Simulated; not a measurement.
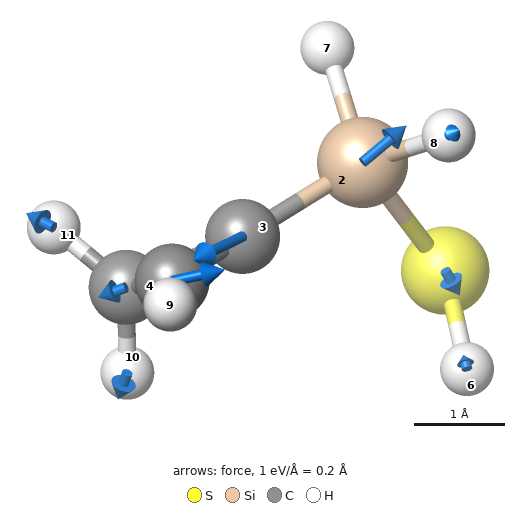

Starting geometry of C$_{3}$H$_{6}$SSi (coarse preliminary run) with the computed forces as blue arrows. The picture is a ball-and-stick view, seen at a tilt.

The start comes from a force field.

The calculation used RKS PBE-D4/def2-SVP. (force threshold 0.03 eV/Å; at most 200 steps)

What follows when this structure is relaxed?

It isn't relaxed: the largest force vector, on a C atom, is 4.89 eV/Å. The final displacements follow the starting forces only in part (cosine between the two patterns 0.51). An H atom moves most after the best rigid fit: 0.19 Å. By element the largest moves are H 0.19 Å, C 0.14 Å, S 0.12 Å, Si 0.10 Å. Some distances before and after: C–Si 1.692 → 1.847 Å, C–C 1.458 → 1.535 Å, S–Si 2.090 → 2.165 Å, C–C 1.425 → 1.493 Å. Among the angles between lasting bonds that change: C–C–H 112.8° → 120.0°, H–C–H 120.5° → 113.4°, C–C–H 152.5° → 146.3°. The energy falls by 19.4 kcal/mol in 6 accepted moves (7 points after the start). The largest force component goes from 3.2 to 0.019 eV/Å. The line search rejected the trial step at point 3 of the run, counted from 0.

Time and hardware: the run behind this (11 atoms in its input) took 3.6 s of wall time on 4 threads of AMD EPYC 9R45. Command: `dft run in.yaml --threads 4 --pin off --events-out ev --progress --plain --max-ram 10444MiB`. The host was shared with other jobs. The program was a development build.
